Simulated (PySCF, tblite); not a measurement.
# C₄H₇BrFSi radical: geometry, infrared bands and EPR parameters

What infrared bands and EPR parameters should C₄H₇BrFSi radical (`FC[C]1CC[Si@@H]1Br`) show?

The runs use tblite 0.8.0 and PySCF 2.14.0, with density-fitted response routines of our own; the level of theory stands in each step. All values are computed, except where a source is named. Atoms count from 0, in the outputs and in this text.

## Step 1: Starting geometry

14 atoms, charge 0, multiplicity 2; geometry from: force field or distance geometry start.

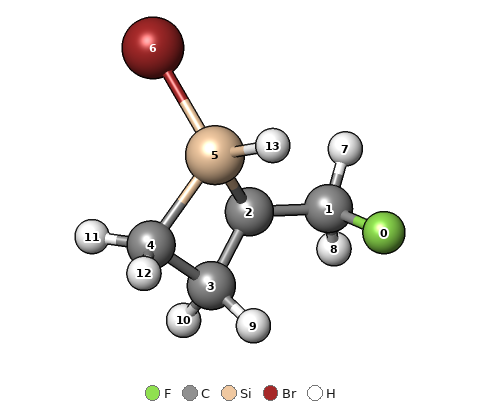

The starting geometry (fluorine green, carbon grey, silicon light orange, bromine red, hydrogen white), atoms numbered; sticks join atoms by distance.

## Step 2: Relaxing the molecule with GFN2-xTB

The job: settings as JSON, then the geometry in Å.

```
{"job": {"kind": "relax", "xc": "GFN2-xTB", "basis": "xTB"}, "charge": 0, "multiplicity": 2}
F      2.212000    -0.007800     1.162700
C      1.899900     0.352400    -0.124600
C      0.477000     0.178600    -0.371900
C     -0.217200    -1.126800    -0.302200
C     -1.645200    -0.549200    -0.063700
Si    -0.841900     1.045600     0.459300
Br    -1.508200     2.787600    -0.688900
H      2.232600     1.387900    -0.260100
H      2.498500    -0.292700    -0.780300
H      0.145100    -1.763200     0.536000
H     -0.126200    -1.724400    -1.216500
H     -2.243200    -0.473100    -0.985200
H     -2.239600    -1.066000     0.698300
H     -0.644200     1.250600     1.914800
```

Started as:

```bash
$ OMP_NUM_THREADS=1 python probes_run.py task.json out
```

The driver reads the jobs from task.json and runs them one after another.

The program printed:

```text
step      E/eV     max force
  0    -615.47201    2.572
  1    -615.58790    0.699
  2    -615.62405    0.583
  3    -615.66491    0.447
  4    -615.68962    0.404
  5    -615.71048    0.396
  6    -615.72739    0.420
  7    -615.74538    0.419
  8    -615.76481    0.353
  9    -615.78318    0.364
 10    -615.79596    0.361
 11    -615.80393    0.253
 12    -615.81029    0.244
 13    -615.81664    0.203
 14    -615.82316    0.237
 15    -615.82912    0.242
 16    -615.83390    0.158
 17    -615.83819    0.156
 18    -615.84257    0.137
 19    -615.84656    0.156
 20    -615.84989    0.148
 21    -615.85309    0.182
 22    -615.85662    0.170
 23    -615.86031    0.145
 24    -615.86352    0.119
 25    -615.86592    0.109
 26    -615.86771    0.103
 27    -615.86898    0.093
 28    -615.86975    0.062
 29    -615.87025    0.058
 30    -615.87075    0.054
 31    -615.87137    0.084
 32    -615.87202    0.082
 33    -615.87257    0.050
 34    -615.87302    0.054
 35    -615.87348    0.059
 36    -615.87399    0.079
 37    -615.87446    0.065
 38    -615.87480    0.042
 39    -615.87506    0.042
 40    -615.87529    0.046
 41    -615.87551    0.046
 42    -615.87568    0.028
 43    -615.87581    0.033
 44    -615.87592    0.034
 45    -615.87602    0.029
 46    -615.87613    0.030
 47    -615.87626    0.042
 48    -615.87642    0.048
 49    -615.87658    0.038
 50    -615.87669    0.026
 51    -615.87676    0.024
 52    -615.87681    0.022
 53    -615.87686    0.019
 54    -615.87689    0.015
 55    -615.87693    0.014
 56    -615.87696    0.019
 57    -615.87699    0.018
 58    -615.87702    0.014
 59    -615.87704    0.012
 60    -615.87706    0.015
 61    -615.87709    0.019
 62    -615.87712    0.015
 63    -615.87715    0.016
 64    -615.87717    0.016
 65    -615.87722    0.028
 66    -615.87730    0.040
 67    -615.87739    0.034
 68    -615.87745    0.019
 69    -615.87750    0.018
 70    -615.87755    0.024
 71    -615.87762    0.036
 72    -615.87771    0.033
 73    -615.87779    0.019
 74    -615.87784    0.018
 75    -615.87788    0.020
 76    -615.87794    0.026
 77    -615.87800    0.020
 78    -615.87805    0.015
 79    -615.87810    0.020
 80    -615.87818    0.030
 81    -615.87832    0.046
 82    -615.87853    0.049
 83    -615.87873    0.033
 84    -615.87885    0.021
 85    -615.87892    0.019
 86    -615.87897    0.024
 87    -615.87906    0.026
 88    -615.87923    0.030
 89    -615.87953    0.040
 90    -615.87972    0.041
 91    -615.87992    0.031
 92    -615.88006    0.025
 93    -615.88016    0.020
 94    -615.88018    0.037
 95    -615.88026    0.016
 96    -615.88030    0.014
 97    -615.88034    0.016
 98    -615.88036    0.015
 99    -615.88042    0.019
100    -615.88052    0.026
101    -615.88074    0.038
102    -615.88107    0.047
103    -615.88149    0.055
104    -615.88197    0.066
105    -615.88262    0.077
106    -615.88318    0.118
107    -615.88461    0.157
108    -615.88658    0.161
109    -615.88964    0.117
110    -615.89150    0.243
111    -615.89220    0.073
112    -615.89344    0.142
113    -615.89488    0.215
114    -615.89708    0.251
115    -615.90020    0.152
116    -615.90196    0.260
117    -615.90389    0.117
118    -615.90562    0.115
119    -615.90704    0.288
120    -615.90993    0.142
121    -615.91250    0.095
122    -615.91538    0.180
123    -615.91715    0.260
124    -615.92030    0.094
125    -615.92263    0.264
126    -615.92517    0.077
127    -615.92683    0.161
128    -615.92847    0.148
129    -615.92909    0.157
130    -615.93054    0.086
131    -615.93117    0.097
132    -615.93171    0.087
133    -615.93216    0.062
134    -615.93238    0.052
135    -615.93240    0.083
136    -615.93272    0.020
137    -615.93282    0.018
138    -615.93294    0.016
139    -615.93299    0.018
140    -615.93304    0.015
141    -615.93307    0.013
142    -615.93309    0.009
```

Hardware: 1 thread of Arm Neoverse V2, shared host.

The steps of the relaxation: (not every step is listed)

```tsv
step	energy from step 0 (eV)	largest force (eV/Å)
0	0.0000	2.5722
1	-0.1159	0.6994
2	-0.1520	0.5827
3	-0.1929	0.4467
4	-0.2176	0.4036
5	-0.2385	0.3960
6	-0.2554	0.4203
7	-0.2734	0.4186
8	-0.2928	0.3527
20	-0.3779	0.1483
32	-0.4000	0.0821
44	-0.4039	0.0336
56	-0.4050	0.0187
68	-0.4054	0.0188
80	-0.4062	0.0304
92	-0.4081	0.0246
104	-0.4100	0.0660
116	-0.4300	0.2602
128	-0.4565	0.1476
137	-0.4608	0.0184
138	-0.4609	0.0161
139	-0.4610	0.0179
140	-0.4610	0.0147
141	-0.4611	0.0129
142	-0.4611	0.0088
```

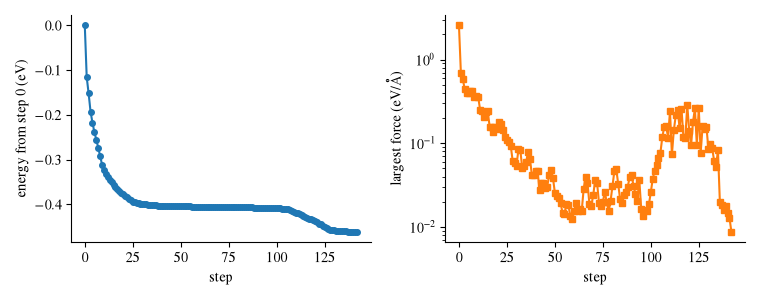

Energy and largest force along the relaxation.

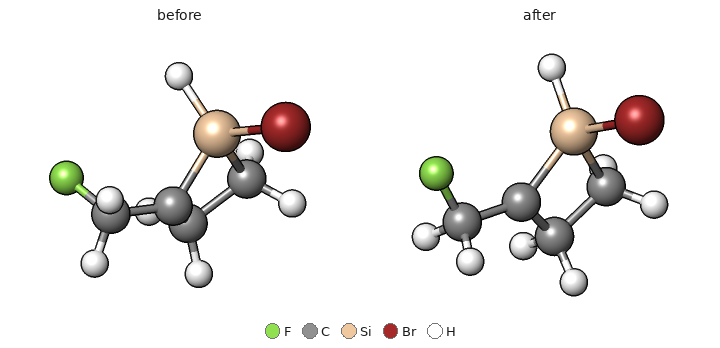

The geometry before (left) and after (right).

Distances of close pairs at the start and the end, largest changes first:

```tsv
bond	before (Å)	after (Å)	change (Å)
C2–Si5	1.784	1.853	+0.069
C4–Si5	1.861	1.916	+0.056
Si5–Br6	2.190	2.233	+0.043
Si5–H13	1.483	1.452	-0.031
C3–H9	1.113	1.095	-0.018
C1–C2	1.455	1.470	+0.016
C3–C4	1.559	1.543	-0.015
C4–H11	1.101	1.087	-0.014
```

The final coordinates are the input of the step that follows.

## Step 3: Vibrational analysis with GFN2-xTB

The job: settings as JSON, then the geometry in Å.

```
{"job": {"kind": "ir", "xc": "GFN2-xTB", "basis": "xTB"}, "charge": 0, "multiplicity": 2}
F      2.442479     1.239376     0.790694
C      2.013993     0.214501    -0.019836
C      0.547732     0.105416    -0.015049
C     -0.248420    -1.049972    -0.521182
C     -1.645619    -0.579269    -0.064857
Si    -0.902078     1.016293     0.692686
Br    -1.505245     2.877176    -0.383717
H      2.407226     0.430531    -1.027173
H      2.496872    -0.704619     0.347087
H      0.056733    -2.000253    -0.071244
H     -0.170124    -1.177705    -1.605389
H     -2.341057    -0.445531    -0.889692
H     -2.106681    -1.261903     0.643206
H     -1.046490     1.335487     2.102299
```

The program printed:

```text
mode    cm-1     km/mol
  1      41.4      3.58
  2      67.3      7.56
  3      83.9      2.93
  4     114.1      3.87
  5     164.9     12.95
  6     219.2     21.65
  7     358.2     21.13
  8     427.3     15.61
  9     506.7     72.87
 10     572.3     32.97
 11     635.0     55.13
 12     677.3    173.77
 13     712.6    128.90
 14     759.6     74.50
 15     829.2     31.83
 16     878.8     11.39
 17    1012.7     36.70
 18    1025.3      1.96
 19    1027.8     50.81
 20    1120.7      9.21
 21    1161.3      5.71
 22    1166.7      0.28
 23    1195.7      3.58
 24    1222.7      2.88
 25    1295.9      3.82
 26    1321.3      3.40
 27    1406.7     10.77
 28    1444.7      8.33
 29    1481.1      7.38
 30    2337.7    266.34
 31    2827.0     15.56
 32    2863.8     29.23
 33    2898.2     21.17
 34    2936.0     29.73
 35    3015.4     41.66
 36    3029.3     20.07
```

Which atoms move in the most intense modes:

```tsv
cm⁻¹	km/mol	atoms
507	72.9	H13 79 %
635	55.1	H13 58 %, C1 12 %, Si5 12 %
677	173.8	Si5 31 %, H13 24 %
713	128.9	H11 28 %, H12 21 %, C4 14 %, H13 11 %
760	74.5	C4 47 %, Si5 23 %
1028	50.8	C1 34 %, F0 24 %, H9 12 %, C3 10 %
2338	266.3	H13 97 %
3015	41.7	H11 72 %, H12 19 %
```

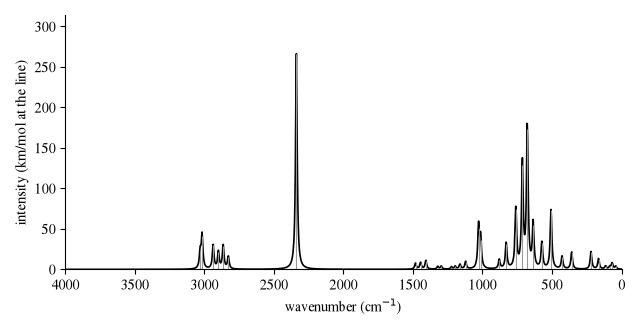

The infrared spectrum from these modes, unscaled. Lines are broadened to a width of 14 cm⁻¹ (Lorentzian).

## Step 4: EPR parameters: B3LYP/def2-TZVP-core+pcH-1

The job, as its differences from that of step 3:

```diff
@@ -1,2 +1,2 @@
-{"job": {"kind": "ir", "xc": "GFN2-xTB", "basis": "xTB"}, "charge": 0, "multiplicity": 2}
+{"job": {"kind": "epr", "basis": "pcH-1"}, "charge": 0, "multiplicity": 2}
 F      2.442479     1.239376     0.790694
```

Level: UKS B3LYP, def2-TZVP-core on Br, pcH-1 on C F H Si, non-relativistic, mean-field spin-orbit, GIAO.

The program printed:

```text
UKS, coarse grid
  cycle   1  E = -3120.07804449  |g| = 1.61e+00
  cycle   2  E = -3120.03032740  |g| = 7.72e-01
  cycle   3  E = -3120.09803534  |g| = 5.01e-01
  cycle   4  E = -3120.17830495  |g| = 6.86e-02
  cycle   5  E = -3120.17944654  |g| = 1.42e-02
  cycle   6  E = -3120.17952889  |g| = 5.27e-03
  cycle   7  E = -3120.17954422  |g| = 1.34e-03
  cycle   8  E = -3120.17954547  |g| = 8.20e-04
UKS, final grid
  cycle   1  E = -3120.17956172  |g| = 9.71e-04
  cycle   2  E = -3120.17956120  |g| = 1.50e-03
  cycle   3  E = -3120.17956212  |g| = 8.47e-05
  cycle   4  E = -3120.17956212  |g| = 4.37e-05
  cycle   5  E = -3120.17956213  |g| = 1.15e-05
E = -3120.17956213 Eh   <S^2> = 0.7539 (exact 0.7500)
g shifts (ppm)      1          2          3
  rmc          -135       -135       -135
  gc             34         18          7
  oz_so       -6708       -427        518
  total       -6809       -544        391
hyperfine (MHz)  atom isotope    a_iso     a_fc   dipolar eigenvalues
    0   19F       1.22       1.22     -8.88     -7.95     16.83
    1   13C     -31.48     -31.50     -2.04      0.01      2.04
    2   13C      83.17      83.14    -71.80    -69.99    141.79
    3   13C     -29.38     -29.39     -2.42      0.60      1.82
    4   13C      -0.23      -0.21     -1.37     -0.89      2.25
    5  29Si      37.55      37.55     -7.26     -0.45      7.71
    6  79Br      53.51      50.82    -31.49    -30.29     61.78
    7    1H     113.35     113.35     -5.17     -2.93      8.10
    8    1H      88.43      88.43     -4.27     -3.81      8.08
    9    1H     106.10     106.10     -4.53     -3.10      7.63
   10    1H     117.48     117.48     -4.66     -3.67      8.32
   11    1H       1.52       1.53     -2.20     -1.96      4.16
   12    1H      -1.92      -1.92     -2.34     -2.01      4.35
   13    1H      26.56      26.58     -3.21     -1.73      4.94
```

It took 3.4 min on 1 thread of Arm Neoverse V2, shared host; peak memory 1.3 GiB.

Principal g values 1.99551, 2.00177, 2.00271; g(iso) = 2.00000, against 2.00232 for a free electron.

Hyperfine couplings, nucleus by nucleus at this fixed geometry (no averaging over rotations):

```tsv
nuclei	isotope	a(iso) (MHz)	a(iso) (G, at g = 2.0023)	largest dipolar term (MHz)
H10	1H	117.5	41.9	8.3
H7	1H	113.4	40.4	8.1
H9	1H	106.1	37.9	7.6
H8	1H	88.4	31.6	8.1
C2	13C	83.2	29.7	141.8
Br6	79Br	53.5	19.1	61.8
Si5	29Si	37.6	13.4	7.7
C1	13C	-31.5	-11.2	-2.0
C3	13C	-29.4	-10.5	-2.4
H13	1H	26.6	9.5	4.9
H12	1H	-1.9	-0.7	4.4
H11	1H	1.5	0.5	4.2
F0	19F	1.2	0.4	16.8
C4	13C	-0.2	-0.1	2.3
```

Mulliken spin populations:

F0 0.00; C1 -0.07; C2 0.92; C3 -0.09; C4 0.00; Si5 0.01; Br6 0.03; H7 0.05; H8 0.04; H9 0.05; H10 0.05; H11 0.00; H12 0.00; H13 0.01

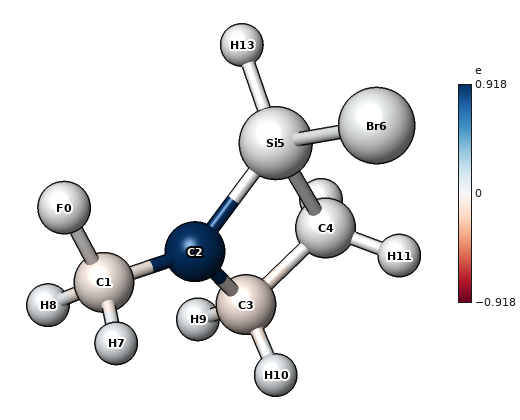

Mulliken spin populations, as colours on the atoms.

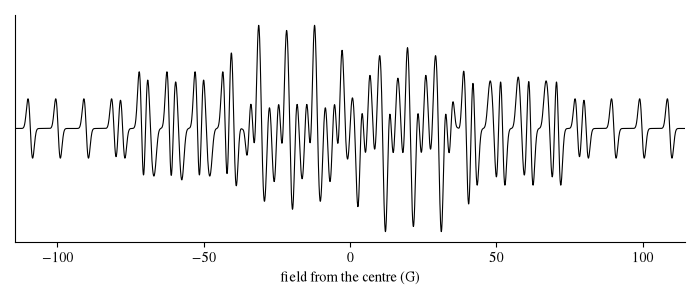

First-order isotropic spectrum (first derivative, main isotopes with spin only, couplings over 0.8 MHz, Gaussian width 0.6 G; couplings of the frozen geometry, rotation of groups not averaged beyond the rows shown).

The fields below are evaluated on a grid from the run's orbitals.

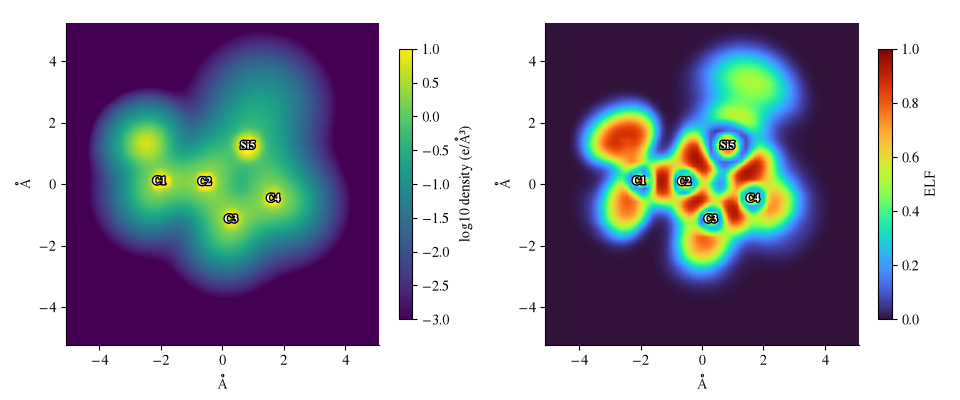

Density (left) and ELF (right) in a plane through or near 5 of the atoms.

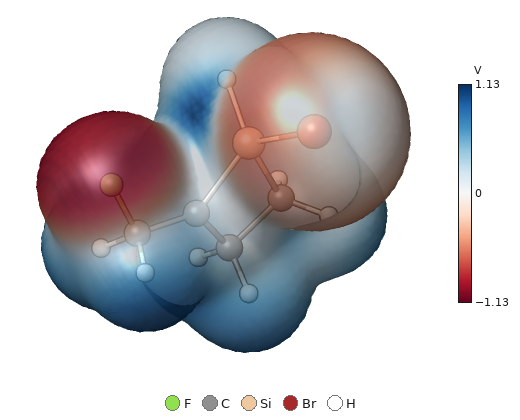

Electrostatic potential on the surface of density 0.002 e/bohr³; red is low, blue high. It runs from -1.02 V near F0 to 1.13 V near H8.

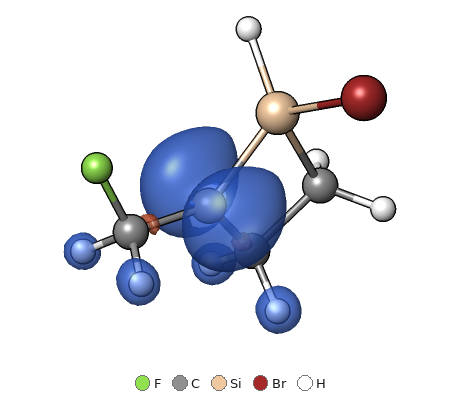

Spin density at ±0.04 e/Å³ (alpha excess blue, beta excess red).

## Step 5: Outcome

| quantity | value |
| --- | --- |
| strongest single infrared mode (GFN2-xTB) | 2338 cm⁻¹, 266 km/mol |
| zero-point energy (GFN2-xTB) | 61.2 kcal/mol |
| g(iso) (B3LYP) | 2.00000 |
| ⟨S²⟩ | 0.754 (exact 0.75) |
| largest a(iso) | 1H on H10, 117.5 MHz |
| potential on the surface of density 0.002 e/bohr³, 1st and 99th percentile | -1.02 V and 1.13 V |

**Reading.** Relaxing lowered the energy by 0.461 eV in 142 steps; the close pair that moved most is C2–Si5, from 1.784 to 1.853 Å. No mode is imaginary among the 36: a minimum at this level. The strongest single mode, at 2338 cm⁻¹, moves mainly H13. Unscaled tight-binding wavenumbers are off by several per cent, some by more. Its intensities can rank the bands wrongly. Most of the unpaired spin sits on C2 (0.92 e). The isotropic g lies 2.3 ppt below the free-electron value. The hyperfine terms hold no scalar relativity, which the heavier nuclei need. These values are for one conformer; the search (at its own cheap level) found 2 more, at 0.78, 0.80 kcal/mol, and measured spectra average over such forms.
